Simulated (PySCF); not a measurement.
# C3H6ClFSi: core binding energies at several levels of theory

How much do the core binding energies of C3H6ClFSi (`F[Si]1(Cl)CCC1`) depend on the level of theory, and what does each level cost?

The runs use PySCF 2.14.0, with density-fitted response routines of our own; the level of theory stands in each step. All values are computed, except where a source is named. Atoms are numbered from 0 throughout.

## Step 1: The starting structure

12 atoms, charge 0, multiplicity 1; geometry from: GFN2-xTB. The atoms were then displaced at random by about 0.01 Å, so the start is not that level's minimum.

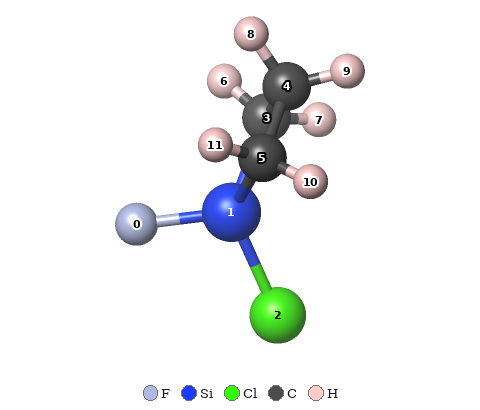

As it starts; fluorine light blue, silicon blue, chlorine green, carbon dark grey, hydrogen pink, atoms numbered.

## Step 2: Geometry optimisation at PBE0-D3(BJ)/def2-SVP

What the job is given:

```
{"job": {"xc": "PBE0", "basis": "def2-SVP", "d3": "d3bj", "grid": 1, "shake": 0.01, "kind": "geom"}, "charge": 0, "multiplicity": 1}
F      2.554660    -0.306750     0.220090
Si     1.141760    -0.190980    -0.619310
Cl     1.661980    -0.410900    -2.541870
C     -0.254230    -1.153440     0.167990
C     -1.003680     0.157730     0.544890
C     -0.014170     1.208030    -0.028830
H     -0.019170    -1.767100     1.034110
H     -0.865540    -1.771820    -0.499050
H     -1.109780     0.272920     1.652150
H     -1.989840     0.239840     0.113760
H     -0.466260     1.822930    -0.788290
H      0.403960     1.871250     0.735340
```

Run with:

```console
> OMP_NUM_THREADS=1 python probes_run.py task.json out
```

This one command runs all jobs of the session in turn.

Standard output:

```text
step   0  E = -966.66957510  max force = 0.041155
step   1  E = -966.67393805  max force = 0.017452
step   2  E = -966.67587432  max force = 0.005847
step   3  E = -966.67622589  max force = 0.000801
step   4  E = -966.67625764  max force = 0.001053
step   5  E = -966.67627631  max force = 0.000830
step   6  E = -966.67628538  max force = 0.000372
optimisation converged
```

Wall time 62 s (1 thread of Arm Neoverse V1, shared host); peak memory 0.48 GiB.

The steps of the relaxation:

| step | energy from step 0 (eV) | largest force component (eV/Å) |
| --- | --- | --- |
| 0 | 0.0000 | 2.1163 |
| 1 | -0.1187 | 0.8974 |
| 2 | -0.1714 | 0.3007 |
| 3 | -0.1810 | 0.0412 |
| 4 | -0.1818 | 0.0541 |
| 5 | -0.1823 | 0.0427 |
| 6 | -0.1826 | 0.0191 |

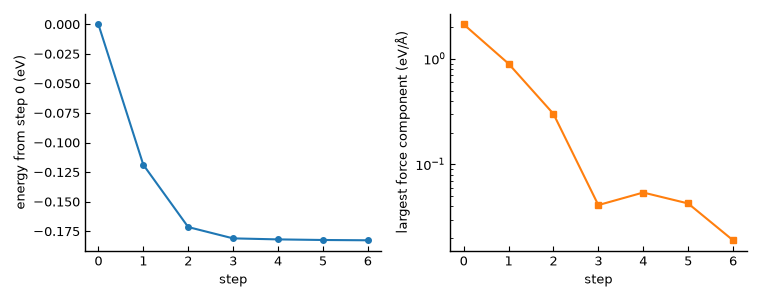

Energy and force, step by step.

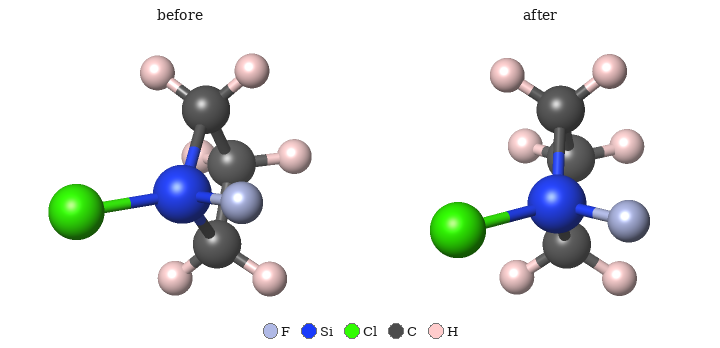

Before and after, at one scale.

Distances of close pairs at the start and the end, largest changes first:

| bond | before (Å) | after (Å) | change (Å) |
| --- | --- | --- | --- |
| Si1–Cl2 | 2.004 | 2.061 | +0.057 |
| Si1–C5 | 1.908 | 1.865 | -0.043 |
| F0–Si1 | 1.648 | 1.623 | -0.024 |
| C5–H10 | 1.077 | 1.099 | +0.023 |
| C4–H9 | 1.079 | 1.100 | +0.020 |
| C4–H8 | 1.118 | 1.100 | -0.019 |
| C3–H6 | 1.087 | 1.100 | +0.013 |
| C4–C5 | 1.553 | 1.564 | +0.012 |

The final coordinates are the input of the step that follows.

| at the end point | value |
| --- | --- |
| point group (found at 0.08 Å tolerance) | Cs |
| rotational constants (GHz, main isotopes) | 3.425, 1.743, 1.500 |
| dipole moment (D) | 2.38 |

## Step 3: Core holes by ΔSCF: SCAN, X2C

What the job is given:

```
{"job": {"kind": "xps"}, "charge": 0, "multiplicity": 1}
F      2.444693     0.140997     0.759685
Si     1.215562    -0.001464    -0.290665
Cl     2.079225    -0.162898    -2.154499
C     -0.115535    -1.224279     0.173169
C     -1.073520     0.003075     0.325683
C     -0.177064     1.220900    -0.075027
H      0.046498    -1.797312     1.097710
H     -0.413974    -1.926252    -0.618851
H     -1.442072     0.099233     1.357351
H     -1.953833    -0.085902    -0.327229
H     -0.507312     1.745580    -0.982890
H     -0.039223     1.965478     0.722762
```

Level: delta-SCF UKS SCAN, pcX-2 on the ionised atom, pcseg-1 elsewhere, spin-free X2C.

Standard output:

```text
ground state, core basis on atom 0 (F), 153 functions
  cycle   1  E = -969.34455536  |g| = 7.71e-01
  cycle   2  E = -969.17128785  |g| = 1.30e+00
  cycle   3  E = -969.45536821  |g| = 1.76e-01
  cycle   4  E = -969.46166950  |g| = 4.45e-02
  cycle   5  E = -969.46203353  |g| = 1.48e-02
  cycle   6  E = -969.46208548  |g| = 5.75e-03
  cycle   7  E = -969.46209315  |g| = 1.71e-03
  cycle   8  E = -969.46209618  |g| = 3.57e-04
  E(ground) = -969.50319320 Eh
hole in F 1s of atom 0
  cycle   1  E = -943.11160438  |g| = 2.58e+00
  cycle   2  E = -942.96496958  |g| = 2.17e+00
  cycle   3  E = -943.93893348  |g| = 3.97e-01
  cycle   4  E = -943.96566813  |g| = 2.81e-01
  cycle   5  E = -944.01353080  |g| = 3.10e-02
  cycle   6  E = -944.01394139  |g| = 1.42e-02
  cycle   7  E = -944.01405025  |g| = 4.52e-03
  cycle   8  E = -944.01406310  |g| = 1.75e-03
  cycle   9  E = -944.01406364  |g| = 4.75e-04
  E(ion) = -944.06079793 Eh   <S^2> = 0.7569   hole on atom = 1.000   binding energy = 692.323 eV
ground state, core basis on atom 1 (Si), 164 functions
  cycle   1  E = -969.52366151  |g| = 3.11e-01
  cycle   2  E = -969.51875763  |g| = 2.14e-01
  cycle   3  E = -969.52108554  |g| = 1.74e-01
  cycle   4  E = -969.52592338  |g| = 1.49e-02
  cycle   5  E = -969.52595954  |g| = 3.47e-03
  cycle   6  E = -969.52596185  |g| = 4.19e-04
  E(ground) = -969.52250536 Eh
hole in Si 1s of atom 1
  cycle   1  E = -900.53425758  |g| = 4.35e+00
  cycle   2  E = -900.18148761  |g| = 2.40e+00
  cycle   3  E = -900.81304487  |g| = 1.14e+00
  cycle   4  E = -901.53496861  |g| = 3.62e-01
  cycle   5  E = -901.57852205  |g| = 1.93e-01
  cycle   6  E = -901.59194311  |g| = 6.25e-02
  cycle   7  E = -901.59328741  |g| = 1.58e-02
  cycle   8  E = -901.59343282  |g| = 5.94e-03
  cycle   9  E = -901.59345136  |g| = 2.52e-03
  cycle  10  E = -901.59345580  |g| = 5.73e-04
  cycle  11  E = -901.59345469  |g| = 3.35e-04
  E(ion) = -901.59686230 Eh   <S^2> = 0.7524   hole on atom = 1.000   binding energy = 1848.351 eV
hole in Si 2p of atom 1
  cycle   1  E = -965.20281060  |g| = 1.25e+00
  cycle   2  E = -964.76565858  |g| = 1.40e+00
  cycle   3  E = -965.42814585  |g| = 4.27e-01
  cycle   4  E = -965.52633894  |g| = 1.13e-01
  cycle   5  E = -965.52984274  |g| = 7.20e-02
  cycle   6  E = -965.53212749  |g| = 1.86e-02
  cycle   7  E = -965.53225177  |g| = 6.91e-03
  cycle   8  E = -965.53227704  |g| = 3.02e-03
  cycle   9  E = -965.53228181  |g| = 5.30e-04
  cycle  10  E = -965.53228221  |g| = 2.41e-04
  E(ion) = -965.53893538 Eh   <S^2> = 0.7525   hole on atom = 1.003   binding energy = 108.398 eV
  2p3/2 = 108.249 eV   2p1/2 = 108.879 eV
ground state, core basis on atom 2 (Cl), 164 functions
  cycle   1  E = -969.60205203  |g| = 4.86e-01
  cycle   2  E = -969.60190498  |g| = 6.42e-02
  cycle   3  E = -969.60121812  |g| = 8.36e-02
  cycle   4  E = -969.60264470  |g| = 1.46e-02
  cycle   5  E = -969.60267101  |g| = 5.43e-03
  cycle   6  E = -969.60267942  |g| = 5.96e-04
  cycle   7  E = -969.60267895  |g| = 1.39e-04
  E(ground) = -969.62428038 Eh
hole in Cl 1s of atom 2
  cycle   1  E = -864.39934023  |g| = 5.47e+00
  cycle   2  E = -864.81413613  |g| = 2.18e+00
  cycle   3  E = -865.28771834  |g| = 8.44e-01
  cycle   4  E = -865.58053774  |g| = 3.51e-01
  cycle   5  E = -865.63991700  |g| = 1.18e-01
  cycle   6  E = -865.64586563  |g| = 2.44e-02
  cycle   7  E = -865.64593088  |g| = 1.94e-02
  cycle   8  E = -865.64607826  |g| = 5.54e-03
  cycle   9  E = -865.64608767  |g| = 1.83e-03
  cycle  10  E = -865.64608826  |g| = 2.62e-04
  E(ion) = -865.67577829 Eh   <S^2> = 0.7520   hole on atom = 1.000   binding energy = 2828.583 eV
hole in Cl 2p of atom 2
  cycle   1  E = -961.53620159  |g| = 1.71e+00
  cycle   2  E = -961.47498273  |g| = 1.30e+00
  cycle   3  E = -961.92133189  |g| = 3.69e-01
  cycle   4  E = -961.98832183  |g| = 1.69e-01
  cycle   5  E = -962.00245533  |g| = 3.30e-02
  cycle   6  E = -962.00292355  |g| = 9.87e-03
  cycle   7  E = -962.00294793  |g| = 6.37e-03
  cycle   8  E = -962.00296382  |g| = 1.83e-03
  cycle   9  E = -962.00296621  |g| = 3.42e-04
  E(ion) = -962.03293133 Eh   <S^2> = 0.7519   hole on atom = 1.001   binding energy = 206.571 eV
  2p3/2 = 205.987 eV   2p1/2 = 207.640 eV
ground state, core basis on atom 3 (C), 153 functions
  cycle   1  E = -969.41816795  |g| = 5.85e-02
  cycle   2  E = -969.41817890  |g| = 2.02e-02
  cycle   3  E = -969.41819673  |g| = 1.83e-02
  cycle   4  E = -969.41828168  |g| = 3.29e-03
  cycle   5  E = -969.41828331  |g| = 5.18e-04
  cycle   6  E = -969.41828193  |g| = 1.29e-04
  E(ground) = -969.45679075 Eh
hole in C 1s of atom 3
  cycle   1  E = -958.16817609  |g| = 1.51e+00
  cycle   2  E = -957.39921023  |g| = 1.88e+00
  cycle   3  E = -958.68889055  |g| = 3.60e-01
  cycle   4  E = -958.73084169  |g| = 1.86e-01
  cycle   5  E = -958.74380431  |g| = 6.46e-02
  cycle   6  E = -958.74495744  |g| = 2.31e-02
  cycle   7  E = -958.74519195  |g| = 7.10e-03
  cycle   8  E = -958.74522533  |g| = 2.06e-03
  cycle   9  E = -958.74522803  |g| = 1.23e-03
  cycle  10  E = -958.74522900  |g| = 6.41e-04
  cycle  11  E = -958.74522955  |g| = 1.12e-04
  E(ion) = -958.78233139 Eh   <S^2> = 0.7699   hole on atom = 1.000   binding energy = 290.467 eV
ground state, core basis on atom 4 (C), 153 functions
  cycle   1  E = -969.41805472  |g| = 5.79e-02
  cycle   2  E = -969.41800436  |g| = 2.19e-02
  cycle   3  E = -969.41800431  |g| = 2.20e-02
  cycle   4  E = -969.41812420  |g| = 2.15e-03
  cycle   5  E = -969.41812698  |g| = 6.46e-04
  cycle   6  E = -969.41812811  |g| = 8.01e-05
  E(ground) = -969.45631589 Eh
hole in C 1s of atom 4
  cycle   1  E = -958.14578919  |g| = 1.51e+00
  cycle   2  E = -957.29466416  |g| = 1.95e+00
  cycle   3  E = -958.66650145  |g| = 3.52e-01
  cycle   4  E = -958.71374317  |g| = 1.14e-01
  cycle   5  E = -958.71713376  |g| = 6.97e-02
  cycle   6  E = -958.71877270  |g| = 1.43e-02
  cycle   7  E = -958.71883965  |g| = 7.37e-03
  cycle   8  E = -958.71887233  |g| = 2.42e-03
  cycle   9  E = -958.71887715  |g| = 1.20e-03
  cycle  10  E = -958.71887981  |g| = 6.86e-04
  cycle  11  E = -958.71887885  |g| = 1.29e-04
  E(ion) = -958.75574608 Eh   <S^2> = 0.7719   hole on atom = 1.000   binding energy = 291.177 eV
```

Wall time 49 s (1 thread of Arm Neoverse V1, shared host); peak memory 0.59 GiB.

Binding energies by hole, beside the orbital energy of the ground state; the difference holds orbital relaxation and, for a density functional, its self-interaction error:

| hole | stands for | environment | ΔSCF (eV; 2p as the shell's mean) | −ε (eV) | ⟨S²⟩ |
| --- | --- | --- | --- | --- | --- |
| F1s on F0 | F0 | fluorine bonded to Si | 692.32 | 666.6 | 0.757 |
| Si1s on Si1 | Si1 | silicon bonded to 2 C, Cl, F, in a 4-membered ring | 1848.35 | 1795.2 | 0.752 |
| Si2p on Si1 | Si1 | silicon bonded to 2 C, Cl, F, in a 4-membered ring | 108.46 | 97.8 | 0.752 |
| Cl1s on Cl2 | Cl2 | chlorine bonded to Si | 2828.58 | 2763.7 | 0.752 |
| Cl2p on Cl2 | Cl2 | chlorine bonded to Si | 206.54 | 193.5 | 0.752 |
| C1s on C3 | C3, C5 | sp3 CH2 bonded to Si | 290.47 | 273.8 | 0.770 |
| C1s on C4 | C4 | sp3 CH2 in a ring | 291.18 | 274.4 | 0.772 |

Each hole run stands for the others of its class of like atoms.

With the spin-orbit splitting: Si1 2p3/2 108.25, 2p1/2 108.88 eV; Cl2 2p3/2 205.99, 2p1/2 207.64 eV. The table gives each 2p level as the mean over the whole 2p shell (two parts 2p3/2, one part 2p1/2), which differs a little from the single hole in the log.

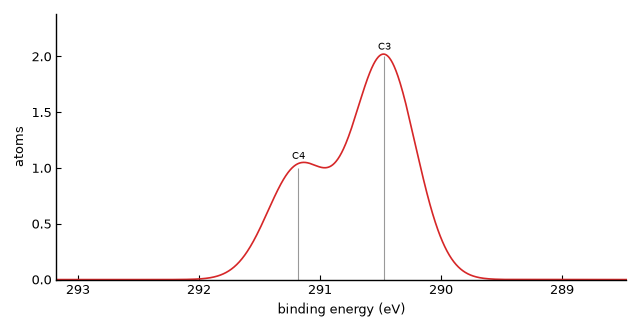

The C1s photoelectron lines, weighted by the number of atoms. Lines are broadened to a width of 0.60 eV (Gaussian).

## Step 4: Core holes by ΔSCF: B3LYP, X2C

Same as in step 3 but for these lines:

```diff
@@ -1,2 +1,2 @@
-{"job": {"kind": "xps"}, "charge": 0, "multiplicity": 1}
+{"job": {"kind": "xps", "xc": "B3LYP"}, "charge": 0, "multiplicity": 1}
 F      2.444693     0.140997     0.759685
```

Method: delta-SCF UKS B3LYP, pcX-2 on the ionised atom, pcseg-1 elsewhere, spin-free X2C.

Standard output:

```text
ground state, core basis on atom 0 (F), 153 functions
  cycle   1  E = -969.44997162  |g| = 7.00e-01
  cycle   2  E = -969.34312825  |g| = 1.10e+00
  cycle   3  E = -969.54227402  |g| = 1.22e-01
  cycle   4  E = -969.54536898  |g| = 3.00e-02
  cycle   5  E = -969.54555500  |g| = 8.36e-03
  cycle   6  E = -969.54557337  |g| = 2.22e-03
  cycle   7  E = -969.54557520  |g| = 4.29e-04
  E(ground) = -969.54530599 Eh
hole in F 1s of atom 0
  cycle   1  E = -943.20527668  |g| = 2.60e+00
  cycle   2  E = -943.18830554  |g| = 2.12e+00
  cycle   3  E = -944.07604772  |g| = 3.10e-01
  cycle   4  E = -944.09151126  |g| = 1.98e-01
  cycle   5  E = -944.11423633  |g| = 1.62e-02
  cycle   6  E = -944.11433189  |g| = 8.45e-03
  cycle   7  E = -944.11437174  |g| = 1.50e-03
  cycle   8  E = -944.11437379  |g| = 4.90e-04
  E(ion) = -944.11426608 Eh   <S^2> = 0.7546   hole on atom = 1.000   binding energy = 692.014 eV
ground state, core basis on atom 1 (Si), 164 functions
  cycle   1  E = -969.57303555  |g| = 1.84e-01
  cycle   2  E = -969.57164621  |g| = 1.31e-01
  cycle   3  E = -969.57338597  |g| = 7.56e-02
  cycle   4  E = -969.57430376  |g| = 1.07e-02
  cycle   5  E = -969.57431888  |g| = 2.02e-03
  cycle   6  E = -969.57432227  |g| = 1.63e-04
  E(ground) = -969.57416024 Eh
hole in Si 1s of atom 1
  cycle   1  E = -900.62249011  |g| = 4.39e+00
  cycle   2  E = -900.57979049  |g| = 2.24e+00
  cycle   3  E = -901.18952982  |g| = 9.56e-01
  cycle   4  E = -901.65145183  |g| = 3.15e-01
  cycle   5  E = -901.69144603  |g| = 1.24e-01
  cycle   6  E = -901.69709966  |g| = 3.14e-02
  cycle   7  E = -901.69747159  |g| = 7.65e-03
  cycle   8  E = -901.69750636  |g| = 1.89e-03
  cycle   9  E = -901.69750800  |g| = 5.77e-04
  cycle  10  E = -901.69750780  |g| = 1.32e-04
  E(ion) = -901.69730731 Eh   <S^2> = 0.7518   hole on atom = 1.000   binding energy = 1847.023 eV
hole in Si 2p of atom 1
  cycle   1  E = -965.25992247  |g| = 1.24e+00
  cycle   2  E = -965.01927776  |g| = 1.25e+00
  cycle   3  E = -965.52684456  |g| = 3.42e-01
  cycle   4  E = -965.58726021  |g| = 8.59e-02
  cycle   5  E = -965.58945509  |g| = 4.97e-02
  cycle   6  E = -965.59047842  |g| = 8.88e-03
  cycle   7  E = -965.59051696  |g| = 1.75e-03
  cycle   8  E = -965.59051921  |g| = 8.45e-04
  cycle   9  E = -965.59052033  |g| = 2.33e-04
  E(ion) = -965.59031720 Eh   <S^2> = 0.7527   hole on atom = 1.003   binding energy = 108.406 eV
  2p3/2 = 108.259 eV   2p1/2 = 108.886 eV
ground state, core basis on atom 2 (Cl), 164 functions
  cycle   1  E = -969.67788294  |g| = 2.64e-01
  cycle   2  E = -969.67795850  |g| = 5.02e-02
  cycle   3  E = -969.67790986  |g| = 4.64e-02
  cycle   4  E = -969.67830385  |g| = 1.08e-02
  cycle   5  E = -969.67831923  |g| = 2.58e-03
  cycle   6  E = -969.67832089  |g| = 3.00e-04
  E(ground) = -969.67805447 Eh
hole in Cl 1s of atom 2
  cycle   1  E = -864.56863829  |g| = 5.52e+00
  cycle   2  E = -865.13514287  |g| = 2.11e+00
  cycle   3  E = -865.62921357  |g| = 6.71e-01
  cycle   4  E = -865.77958379  |g| = 2.74e-01
  cycle   5  E = -865.81575062  |g| = 8.21e-02
  cycle   6  E = -865.81869602  |g| = 7.70e-03
  cycle   7  E = -865.81871279  |g| = 5.27e-03
  cycle   8  E = -865.81872454  |g| = 1.10e-03
  cycle   9  E = -865.81872434  |g| = 2.27e-04
  E(ion) = -865.81845202 Eh   <S^2> = 0.7512   hole on atom = 1.000   binding energy = 2826.164 eV
hole in Cl 2p of atom 2
  cycle   1  E = -961.63486345  |g| = 1.66e+00
  cycle   2  E = -961.71368543  |g| = 1.19e+00
  cycle   3  E = -962.06785841  |g| = 2.37e-01
  cycle   4  E = -962.09049443  |g| = 1.28e-01
  cycle   5  E = -962.09873553  |g| = 1.79e-02
  cycle   6  E = -962.09887241  |g| = 3.53e-03
  cycle   7  E = -962.09887644  |g| = 1.42e-03
  cycle   8  E = -962.09887746  |g| = 5.40e-04
  cycle   9  E = -962.09887643  |g| = 1.41e-04
  E(ion) = -962.09864508 Eh   <S^2> = 0.7520   hole on atom = 1.001   binding energy = 206.246 eV
  2p3/2 = 205.608 eV   2p1/2 = 207.258 eV
ground state, core basis on atom 3 (C), 153 functions
  cycle   1  E = -969.49493451  |g| = 4.33e-02
  cycle   2  E = -969.49491042  |g| = 2.05e-02
  cycle   3  E = -969.49495505  |g| = 1.59e-02
  cycle   4  E = -969.49501810  |g| = 2.13e-03
  cycle   5  E = -969.49501849  |g| = 5.85e-04
  cycle   6  E = -969.49501814  |g| = 5.90e-05
  E(ground) = -969.49466946 Eh
hole in C 1s of atom 3
  cycle   1  E = -958.24923832  |g| = 1.52e+00
  cycle   2  E = -957.63847151  |g| = 1.81e+00
  cycle   3  E = -958.78355012  |g| = 2.86e-01
  cycle   4  E = -958.81229637  |g| = 1.21e-01
  cycle   5  E = -958.81806833  |g| = 3.59e-02
  cycle   6  E = -958.81847245  |g| = 1.12e-02
  cycle   7  E = -958.81853171  |g| = 2.19e-03
  cycle   8  E = -958.81853519  |g| = 7.93e-04
  cycle   9  E = -958.81853707  |g| = 3.46e-04
  E(ion) = -958.81815443 Eh   <S^2> = 0.7605   hole on atom = 1.000   binding energy = 290.523 eV
ground state, core basis on atom 4 (C), 153 functions
  cycle   1  E = -969.49456935  |g| = 4.33e-02
  cycle   2  E = -969.49453534  |g| = 2.01e-02
  cycle   3  E = -969.49457333  |g| = 1.54e-02
  cycle   4  E = -969.49463217  |g| = 8.87e-04
  cycle   5  E = -969.49463189  |g| = 2.82e-04
  E(ground) = -969.49423594 Eh
hole in C 1s of atom 4
  cycle   1  E = -958.22722702  |g| = 1.52e+00
  cycle   2  E = -957.56104368  |g| = 1.85e+00
  cycle   3  E = -958.75793324  |g| = 2.84e-01
  cycle   4  E = -958.78956018  |g| = 6.79e-02
  cycle   5  E = -958.79105948  |g| = 3.48e-02
  cycle   6  E = -958.79147238  |g| = 6.58e-03
  cycle   7  E = -958.79149279  |g| = 2.43e-03
  cycle   8  E = -958.79149682  |g| = 9.57e-04
  cycle   9  E = -958.79149791  |g| = 2.78e-04
  E(ion) = -958.79101965 Eh   <S^2> = 0.7612   hole on atom = 1.000   binding energy = 291.249 eV
```

It took 59 s on 1 thread of Arm Neoverse V1, shared host; peak memory 0.71 GiB.

The holes in one table. −ε is the ground-state orbital energy:

| hole | stands for | environment | ΔSCF (eV; 2p as the shell's mean) | −ε (eV) | ⟨S²⟩ |
| --- | --- | --- | --- | --- | --- |
| F1s on F0 | F0 | fluorine bonded to Si | 692.01 | 672.1 | 0.755 |
| Si1s on Si1 | Si1 | silicon bonded to 2 C, Cl, F, in a 4-membered ring | 1847.02 | 1804.6 | 0.752 |
| Si2p on Si1 | Si1 | silicon bonded to 2 C, Cl, F, in a 4-membered ring | 108.47 | 100.3 | 0.753 |
| Cl1s on Cl2 | Cl2 | chlorine bonded to Si | 2826.16 | 2772.1 | 0.751 |
| Cl2p on Cl2 | Cl2 | chlorine bonded to Si | 206.16 | 196.2 | 0.752 |
| C1s on C3 | C3, C5 | sp3 CH2 bonded to Si | 290.52 | 277.1 | 0.760 |
| C1s on C4 | C4 | sp3 CH2 in a ring | 291.25 | 277.7 | 0.761 |

Each hole run stands for the others of its class of like atoms.

With the spin-orbit splitting: Si1 2p3/2 108.26, 2p1/2 108.89 eV; Cl2 2p3/2 205.61, 2p1/2 207.26 eV. The table gives each 2p level as the mean over the whole 2p shell (two parts 2p3/2, one part 2p1/2), which differs a little from the single hole in the log.

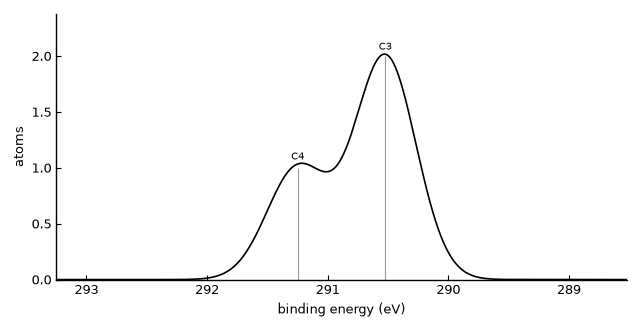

The C1s photoelectron lines, weighted by the number of atoms. Lines are broadened to a width of 0.60 eV (Gaussian).

[end of part 1 of 4]
